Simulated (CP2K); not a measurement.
# Trifluoroethylene: bond lengths and angles

Trifluoroethylene (C₂HF₃), its geometry optimised with PBE in CP2K. Hydrogen atoms carry no label.

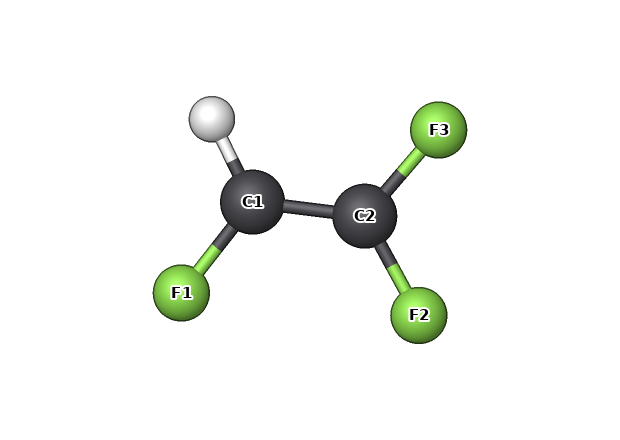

All atoms other than hydrogen lie in one plane, to within 0.01 Å. Among the bonds without hydrogen the shortest is a C–F bond with 1.331 Å, the longest an F–C bond with 1.363 Å.

| bond | length (Å) |
| --- | --- |
| F1–C1 | 1.363 |
| C1–C2 | 1.337 |
| C2–F2 | 1.331 |
| C2–F3 | 1.340 |

```
   angle  degrees
F1–C1–C2    121.2
C1–C2–F2    125.6
C1–C2–F3    123.7
F2–C2–F3    110.6
```

Measured cost: 2.5 min on 2 threads of Arm Neoverse V2, shared host (CP2K, relaxation, PBE, C2HF3, 6 atoms, basis TZV2P-MOLOPT).
